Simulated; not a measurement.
# CH6OSi: molecular dynamics (part 1 of 3)

- system: CH6OSi
- method: RKS BLYP/def2-SVP

It belongs to a series of runs on one base structure; here: dynamics from the highest image of the converged band. Figures and captions count atoms from 1; the log counts them from 0 in places.

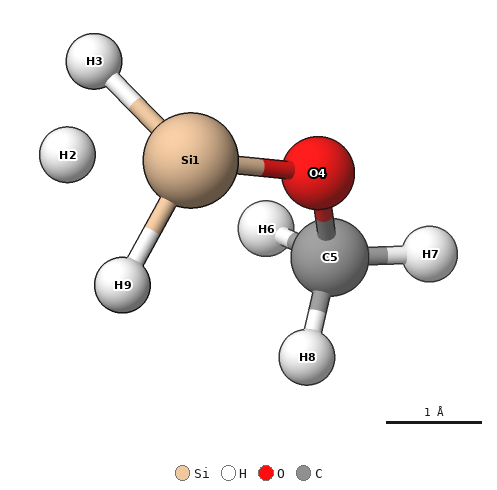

*The input geometry (ball-and-stick view, seen at a tilt; atoms are numbered from 1 in the order of the input).*

Bond lengths as drawn: C–H 1.11 Å, C–O 1.43 Å, H–Si 1.51 to 1.53 Å and O–Si 1.68 Å.

### Input file
```yaml
crystal:
  periodic: [false, false, false]
  atoms:
    - { symbol: Si, position_ang: [0.434917, 0.070717, -0.55308] }
    - { symbol: H, position_ang: [-0.145137, -0.281243, 1.054298] }
    - { symbol: H, position_ang: [0.992901, 0.169309, 0.869352] }
    - { symbol: O, position_ang: [-0.55288, 1.365729, -0.980388] }
    - { symbol: C, position_ang: [-1.967804, 1.433945, -0.805954] }
    - { symbol: H, position_ang: [-2.238629, 1.508551, 0.272198] }
    - { symbol: H, position_ang: [-2.344939, 2.337162, -1.328527] }
    - { symbol: H, position_ang: [-2.486849, 0.543446, -1.228369] }
    - { symbol: H, position_ang: [-0.25798, -1.260716, -0.697632] }
basis:
  gaussian: { orbitals: def2-SVP }
hamiltonian:
  xc: blyp
md:
  timestep: 0.5
  n_steps: 200
  ensemble: nve
  temperature: 300.0
  initial_velocities: maxwell_boltzmann
  seed: 9769
```

Run on 2 threads of Arm Neoverse V1, 24 GiB of memory available, shared host.

Launch command:
```bash
dft run input.yaml --threads 2 --pin off --max-ram 3072MiB --backend cpu --events-out ev --progress --plain --runs-dir out
```

### What the program printed
```
Engine: dft, aarch64-unknown-linux-gnu
Functional definition: BLYP
  parameter beta = 0.0042
  parameter a = 0.04918
  parameter b = 0.132
  parameter c = 0.2533
  parameter d = 0.349
  exchange = b88_x(beta = beta)
  correlation = lyp_c(a = a, b = b, c = c, d = d)
845 factors; their error is unknown
mean field evaluation 1: about -11044.4840 eV, gradient 5.4e1 eV
mean field evaluation 2: about -11001.1386 eV, gradient 1.5e2 eV
mean field evaluation 4: about -11050.2549 eV, gradient 1.5e1 eV
mean field evaluation 8: about -11050.9662 eV, gradient 2.6e-1 eV
mean field evaluation 16: about -11050.9153 eV, gradient 2.3e-4 eV
mean field -11050.91529896 eV, -406.1136466575 hartree, gradient 8.5e-6 eV, S^2 0.000000; 0 other end points of the search recorded, 0 dependent functions left out
the calculation of the forces begins
reference -11050.91560670 eV, -406.1136579665 hartree; 17, 17 occupied and 59, 59 virtual orbitals, 845 factors
md step     0: t =     0.00 fs  T =   300.0 K  F+E_penalty+E_count = -11050.91529896 eV  E_kin = 0.271446 eV  conserved = -11050.64385297 eV  (29 SCF iters)
these checks for a lower state are left out or cut short: starts, cluster_reference, orbital_swaps, neighbouring_geometries, increment
845 factors; their error is unknown
mean field -11050.90923232 eV, -406.1134237124 hartree, gradient 1.3e-5 eV, S^2 0.000000; 0 other end points of the search recorded, 0 dependent functions left out
the calculation of the forces begins
reference -11050.90954013 eV, -406.1134350241 hartree; 17, 17 occupied and 59, 59 virtual orbitals, 845 factors
md step     1: t =     0.50 fs  T =   293.4 K  F+E_penalty+E_count = -11050.90923232 eV  E_kin = 0.265489 eV  conserved = -11050.64374363 eV  (31 SCF iters)
[... from here on the SCF iterations and repeated set-up lines of each step are left out, up to the last step ...]
md step     2: t =     1.00 fs  T =   275.3 K  F+E_penalty+E_count = -11050.89255901 eV  E_kin = 0.249065 eV  conserved = -11050.64349441 eV  (32 SCF iters)
md step     3: t =     1.50 fs  T =   249.7 K  F+E_penalty+E_count = -11050.86911299 eV  E_kin = 0.225937 eV  conserved = -11050.64317632 eV  (32 SCF iters)
md step     4: t =     2.00 fs  T =   222.1 K  F+E_penalty+E_count = -11050.84385012 eV  E_kin = 0.200982 eV  conserved = -11050.64286825 eV  (32 SCF iters)
md step     5: t =     2.50 fs  T =   197.8 K  F+E_penalty+E_count = -11050.82160359 eV  E_kin = 0.178966 eV  conserved = -11050.64263798 eV  (32 SCF iters)
md step     6: t =     3.00 fs  T =   180.7 K  F+E_penalty+E_count = -11050.80601746 eV  E_kin = 0.163493 eV  conserved = -11050.64252437 eV  (32 SCF iters)
md step     7: t =     3.50 fs  T =   172.8 K  F+E_penalty+E_count = -11050.79892118 eV  E_kin = 0.156389 eV  conserved = -11050.64253176 eV  (32 SCF iters)
md step     8: t =     4.00 fs  T =   174.2 K  F+E_penalty+E_count = -11050.80024702 eV  E_kin = 0.157613 eV  conserved = -11050.64263430 eV  (32 SCF iters)
md step     9: t =     4.50 fs  T =   183.1 K  F+E_penalty+E_count = -11050.80842794 eV  E_kin = 0.165641 eV  conserved = -11050.64278733 eV  (32 SCF iters)
md step    10: t =     5.00 fs  T =   196.9 K  F+E_penalty+E_count = -11050.82110695 eV  E_kin = 0.178168 eV  conserved = -11050.64293857 eV  (32 SCF iters)
md step    11: t =     5.50 fs  T =   213.2 K  F+E_penalty+E_count = -11050.83597761 eV  E_kin = 0.192941 eV  conserved = -11050.64303674 eV  (31 SCF iters)
md step    12: t =     6.00 fs  T =   230.5 K  F+E_penalty+E_count = -11050.85160339 eV  E_kin = 0.208563 eV  conserved = -11050.64304070 eV  (32 SCF iters)
md step    13: t =     6.50 fs  T =   248.8 K  F+E_penalty+E_count = -11050.86805835 eV  E_kin = 0.225126 eV  conserved = -11050.64293202 eV  (32 SCF iters)
md step    14: t =     7.00 fs  T =   270.2 K  F+E_penalty+E_count = -11050.88718598 eV  E_kin = 0.244456 eV  conserved = -11050.64272979 eV  (31 SCF iters)
md step    15: t =     7.50 fs  T =   298.1 K  F+E_penalty+E_count = -11050.91226479 eV  E_kin = 0.269770 eV  conserved = -11050.64249525 eV  (31 SCF iters)
md step    16: t =     8.00 fs  T =   336.8 K  F+E_penalty+E_count = -11050.94702724 eV  E_kin = 0.304711 eV  conserved = -11050.64231596 eV  (29 SCF iters)
md step    17: t =     8.50 fs  T =   389.1 K  F+E_penalty+E_count = -11050.99430366 eV  E_kin = 0.352036 eV  conserved = -11050.64226785 eV  (29 SCF iters)
md step    18: t =     9.00 fs  T =   455.9 K  F+E_penalty+E_count = -11051.05487918 eV  E_kin = 0.412506 eV  conserved = -11050.64237302 eV  (27 SCF iters)
md step    19: t =     9.50 fs  T =   535.6 K  F+E_penalty+E_count = -11051.12717337 eV  E_kin = 0.484589 eV  conserved = -11050.64258440 eV  (28 SCF iters)
md step    20: t =    10.00 fs  T =   624.6 K  F+E_penalty+E_count = -11051.20795749 eV  E_kin = 0.565147 eV  conserved = -11050.64281097 eV  (30 SCF iters)
md step    21: t =    10.50 fs  T =   719.2 K  F+E_penalty+E_count = -11051.29375436 eV  E_kin = 0.650791 eV  conserved = -11050.64296335 eV  (28 SCF iters)
md step    22: t =    11.00 fs  T =   817.0 K  F+E_penalty+E_count = -11051.38223440 eV  E_kin = 0.739240 eV  conserved = -11050.64299418 eV  (29 SCF iters)
md step    23: t =    11.50 fs  T =   917.4 K  F+E_penalty+E_count = -11051.47299452 eV  E_kin = 0.830081 eV  conserved = -11050.64291347 eV  (29 SCF iters)
md step    24: t =    12.00 fs  T =  1022.0 K  F+E_penalty+E_count = -11051.56747261 eV  E_kin = 0.924695 eV  conserved = -11050.64277803 eV  (29 SCF iters)
md step    25: t =    12.50 fs  T =  1133.4 K  F+E_penalty+E_count = -11051.66814340 eV  E_kin = 1.025480 eV  conserved = -11050.64266374 eV  (29 SCF iters)
md step    26: t =    13.00 fs  T =  1254.1 K  F+E_penalty+E_count = -11051.77738496 eV  E_kin = 1.134745 eV  conserved = -11050.64263989 eV  (30 SCF iters)
md step    27: t =    13.50 fs  T =  1385.5 K  F+E_penalty+E_count = -11051.89641454 eV  E_kin = 1.253662 eV  conserved = -11050.64275207 eV  (30 SCF iters)
md step    28: t =    14.00 fs  T =  1526.9 K  F+E_penalty+E_count = -11052.02457138 eV  E_kin = 1.381559 eV  conserved = -11050.64301261 eV  (30 SCF iters)
md step    29: t =    14.50 fs  T =  1675.1 K  F+E_penalty+E_count = -11052.15909038 eV  E_kin = 1.515689 eV  conserved = -11050.64340176 eV  (29 SCF iters)
md step    30: t =    15.00 fs  T =  1825.2 K  F+E_penalty+E_count = -11052.29534204 eV  E_kin = 1.651461 eV  conserved = -11050.64388081 eV  (29 SCF iters)
md step    31: t =    15.50 fs  T =  1970.5 K  F+E_penalty+E_count = -11052.42737405 eV  E_kin = 1.782974 eV  conserved = -11050.64440026 eV  (29 SCF iters)
md step    32: t =    16.00 fs  T =  2104.0 K  F+E_penalty+E_count = -11052.54863919 eV  E_kin = 1.903738 eV  conserved = -11050.64490130 eV  (29 SCF iters)
md step    33: t =    16.50 fs  T =  2218.7 K  F+E_penalty+E_count = -11052.65284229 eV  E_kin = 2.007515 eV  conserved = -11050.64532759 eV  (29 SCF iters)
md step    34: t =    17.00 fs  T =  2308.9 K  F+E_penalty+E_count = -11052.73480250 eV  E_kin = 2.089180 eV  conserved = -11050.64562248 eV  (29 SCF iters)
md step    35: t =    17.50 fs  T =  2371.2 K  F+E_penalty+E_count = -11052.79129511 eV  E_kin = 2.145552 eV  conserved = -11050.64574301 eV  (29 SCF iters)
md step    36: t =    18.00 fs  T =  2404.9 K  F+E_penalty+E_count = -11052.82169577 eV  E_kin = 2.176024 eV  conserved = -11050.64567189 eV  (29 SCF iters)
md step    37: t =    18.50 fs  T =  2412.4 K  F+E_penalty+E_count = -11052.82819927 eV  E_kin = 2.182766 eV  conserved = -11050.64543359 eV  (27 SCF iters)
md step    38: t =    19.00 fs  T =  2398.6 K  F+E_penalty+E_count = -11052.81540172 eV  E_kin = 2.170303 eV  conserved = -11050.64509883 eV  (29 SCF iters)
md step    39: t =    19.50 fs  T =  2370.0 K  F+E_penalty+E_count = -11052.78920924 eV  E_kin = 2.144447 eV  conserved = -11050.64476189 eV  (29 SCF iters)
md step    40: t =    20.00 fs  T =  2332.9 K  F+E_penalty+E_count = -11052.75537784 eV  E_kin = 2.110868 eV  conserved = -11050.64450970 eV  (29 SCF iters)
md step    41: t =    20.50 fs  T =  2291.9 K  F+E_penalty+E_count = -11052.71818979 eV  E_kin = 2.073800 eV  conserved = -11050.64438944 eV  (29 SCF iters)
md step    42: t =    21.00 fs  T =  2249.4 K  F+E_penalty+E_count = -11052.67974207 eV  E_kin = 2.035344 eV  conserved = -11050.64439778 eV  (28 SCF iters)
md step    43: t =    21.50 fs  T =  2205.4 K  F+E_penalty+E_count = -11052.64001397 eV  E_kin = 1.995521 eV  conserved = -11050.64449343 eV  (29 SCF iters)
md step    44: t =    22.00 fs  T =  2158.3 K  F+E_penalty+E_count = -11052.59752343 eV  E_kin = 1.952902 eV  conserved = -11050.64462143 eV  (29 SCF iters)
md step    45: t =    22.50 fs  T =  2105.9 K  F+E_penalty+E_count = -11052.55020434 eV  E_kin = 1.905469 eV  conserved = -11050.64473505 eV  (29 SCF iters)
md step    46: t =    23.00 fs  T =  2046.1 K  F+E_penalty+E_count = -11052.49616988 eV  E_kin = 1.851364 eV  conserved = -11050.64480597 eV  (29 SCF iters)
md step    47: t =    23.50 fs  T =  1977.6 K  F+E_penalty+E_count = -11052.43417752 eV  E_kin = 1.789349 eV  conserved = -11050.64482835 eV  (29 SCF iters)
md step    48: t =    24.00 fs  T =  1899.7 K  F+E_penalty+E_count = -11052.36373769 eV  E_kin = 1.718922 eV  conserved = -11050.64481591 eV  (29 SCF iters)
md step    49: t =    24.50 fs  T =  1812.7 K  F+E_penalty+E_count = -11052.28491750 eV  E_kin = 1.640126 eV  conserved = -11050.64479137 eV  (29 SCF iters)
md step    50: t =    25.00 fs  T =  1716.6 K  F+E_penalty+E_count = -11052.19799018 eV  E_kin = 1.553212 eV  conserved = -11050.64477790 eV  (29 SCF iters)
md step    51: t =    25.50 fs  T =  1611.7 K  F+E_penalty+E_count = -11052.10310653 eV  E_kin = 1.458322 eV  conserved = -11050.64478501 eV  (29 SCF iters)
md step    52: t =    26.00 fs  T =  1497.9 K  F+E_penalty+E_count = -11052.00016546 eV  E_kin = 1.355362 eV  conserved = -11050.64480371 eV  (29 SCF iters)
md step    53: t =    26.50 fs  T =  1375.0 K  F+E_penalty+E_count = -11051.88896382 eV  E_kin = 1.244156 eV  conserved = -11050.64480811 eV  (29 SCF iters)
md step    54: t =    27.00 fs  T =  1243.2 K  F+E_penalty+E_count = -11051.76962386 eV  E_kin = 1.124866 eV  conserved = -11050.64475761 eV  (29 SCF iters)
md step    55: t =    27.50 fs  T =  1103.7 K  F+E_penalty+E_count = -11051.64325341 eV  E_kin = 0.998652 eV  conserved = -11050.64460115 eV  (29 SCF iters)
md step    56: t =    28.00 fs  T =   959.8 K  F+E_penalty+E_count = -11051.51275309 eV  E_kin = 0.868466 eV  conserved = -11050.64428736 eV  (26 SCF iters)
md step    57: t =    28.50 fs  T =   817.7 K  F+E_penalty+E_count = -11051.38361667 eV  E_kin = 0.739840 eV  conserved = -11050.64377654 eV  (29 SCF iters)
md step    58: t =    29.00 fs  T =   686.8 K  F+E_penalty+E_count = -11051.26448236 eV  E_kin = 0.621413 eV  conserved = -11050.64306936 eV  (29 SCF iters)
md step    59: t =    29.50 fs  T =   580.0 K  F+E_penalty+E_count = -11051.16703166 eV  E_kin = 0.524798 eV  conserved = -11050.64223353 eV  (29 SCF iters)
md step    60: t =    30.00 fs  T =   512.1 K  F+E_penalty+E_count = -11051.10481935 eV  E_kin = 0.463401 eV  conserved = -11050.64141834 eV  (30 SCF iters)
md step    61: t =    30.50 fs  T =   497.4 K  F+E_penalty+E_count = -11051.09085017 eV  E_kin = 0.450013 eV  conserved = -11050.64083698 eV  (29 SCF iters)
md step    62: t =    31.00 fs  T =   545.5 K  F+E_penalty+E_count = -11051.13425039 eV  E_kin = 0.493549 eV  conserved = -11050.64070166 eV  (28 SCF iters)
md step    63: t =    31.50 fs  T =   658.6 K  F+E_penalty+E_count = -11051.23702671 eV  E_kin = 0.595888 eV  conserved = -11050.64113825 eV  (28 SCF iters)
md step    64: t =    32.00 fs  T =   829.0 K  F+E_penalty+E_count = -11051.39221021 eV  E_kin = 0.750093 eV  conserved = -11050.64211767 eV  (28 SCF iters)
md step    65: t =    32.50 fs  T =  1039.9 K  F+E_penalty+E_count = -11051.58438471 eV  E_kin = 0.940940 eV  conserved = -11050.64344472 eV  (28 SCF iters)
md step    66: t =    33.00 fs  T =  1268.6 K  F+E_penalty+E_count = -11051.79270870 eV  E_kin = 1.147886 eV  conserved = -11050.64482226 eV  (29 SCF iters)
md step    67: t =    33.50 fs  T =  1491.5 K  F+E_penalty+E_count = -11051.99545831 eV  E_kin = 1.349499 eV  conserved = -11050.64595931 eV  (29 SCF iters)
md step    68: t =    34.00 fs  T =  1688.5 K  F+E_penalty+E_count = -11052.17447883 eV  E_kin = 1.527810 eV  conserved = -11050.64666855 eV  (28 SCF iters)
md step    69: t =    34.50 fs  T =  1847.0 K  F+E_penalty+E_count = -11052.31810355 eV  E_kin = 1.671196 eV  conserved = -11050.64690728 eV  (28 SCF iters)
md step    70: t =    35.00 fs  T =  1961.9 K  F+E_penalty+E_count = -11052.42192957 eV  E_kin = 1.775182 eV  conserved = -11050.64674753 eV  (28 SCF iters)
md step    71: t =    35.50 fs  T =  2035.2 K  F+E_penalty+E_count = -11052.48778652 eV  E_kin = 1.841462 eV  conserved = -11050.64632460 eV  (29 SCF iters)
md step    72: t =    36.00 fs  T =  2073.2 K  F+E_penalty+E_count = -11052.52167665 eV  E_kin = 1.875885 eV  conserved = -11050.64579144 eV  (28 SCF iters)
md step    73: t =    36.50 fs  T =  2084.6 K  F+E_penalty+E_count = -11052.53143960 eV  E_kin = 1.886161 eV  conserved = -11050.64527887 eV  (29 SCF iters)
md step    74: t =    37.00 fs  T =  2077.6 K  F+E_penalty+E_count = -11052.52471393 eV  E_kin = 1.879837 eV  conserved = -11050.64487710 eV  (29 SCF iters)
md step    75: t =    37.50 fs  T =  2058.9 K  F+E_penalty+E_count = -11052.50753178 eV  E_kin = 1.862907 eV  conserved = -11050.64462473 eV  (27 SCF iters)
md step    76: t =    38.00 fs  T =  2032.7 K  F+E_penalty+E_count = -11052.48370838 eV  E_kin = 1.839198 eV  conserved = -11050.64451054 eV  (29 SCF iters)
md step    77: t =    38.50 fs  T =  2001.0 K  F+E_penalty+E_count = -11052.45499267 eV  E_kin = 1.810506 eV  conserved = -11050.64448627 eV  (29 SCF iters)
md step    78: t =    39.00 fs  T =  1964.3 K  F+E_penalty+E_count = -11052.42179236 eV  E_kin = 1.777307 eV  conserved = -11050.64448493 eV  (29 SCF iters)
md step    79: t =    39.50 fs  T =  1922.7 K  F+E_penalty+E_count = -11052.38418119 eV  E_kin = 1.739737 eV  conserved = -11050.64444413 eV  (29 SCF iters)
md step    80: t =    40.00 fs  T =  1877.2 K  F+E_penalty+E_count = -11052.34283589 eV  E_kin = 1.698509 eV  conserved = -11050.64432667 eV  (29 SCF iters)
md step    81: t =    40.50 fs  T =  1829.6 K  F+E_penalty+E_count = -11052.29958412 eV  E_kin = 1.655449 eV  conserved = -11050.64413502 eV  (29 SCF iters)
md step    82: t =    41.00 fs  T =  1783.2 K  F+E_penalty+E_count = -11052.25735421 eV  E_kin = 1.613444 eV  conserved = -11050.64391028 eV  (29 SCF iters)
md step    83: t =    41.50 fs  T =  1741.6 K  F+E_penalty+E_count = -11052.21951653 eV  E_kin = 1.575795 eV  conserved = -11050.64372176 eV  (29 SCF iters)
md step    84: t =    42.00 fs  T =  1707.7 K  F+E_penalty+E_count = -11052.18882640 eV  E_kin = 1.545188 eV  conserved = -11050.64363817 eV  (29 SCF iters)
md step    85: t =    42.50 fs  T =  1682.9 K  F+E_penalty+E_count = -11052.16638673 eV  E_kin = 1.522688 eV  conserved = -11050.64369843 eV  (29 SCF iters)
md step    86: t =    43.00 fs  T =  1665.7 K  F+E_penalty+E_count = -11052.15105580 eV  E_kin = 1.507158 eV  conserved = -11050.64389748 eV  (28 SCF iters)
md step    87: t =    43.50 fs  T =  1652.6 K  F+E_penalty+E_count = -11052.13953390 eV  E_kin = 1.495346 eV  conserved = -11050.64418772 eV  (29 SCF iters)
md step    88: t =    44.00 fs  T =  1638.6 K  F+E_penalty+E_count = -11052.12710417 eV  E_kin = 1.482610 eV  conserved = -11050.64449431 eV  (29 SCF iters)
md step    89: t =    44.50 fs  T =  1618.0 K  F+E_penalty+E_count = -11052.10878371 eV  E_kin = 1.464042 eV  conserved = -11050.64474157 eV  (29 SCF iters)
```

Cost: the BLYP/def2-SVP dynamics run behind this (9 atoms in its input) took 3.3 min on 2 threads of Arm Neoverse V1. The machine was shared, so the time is rough. The program was a development build.
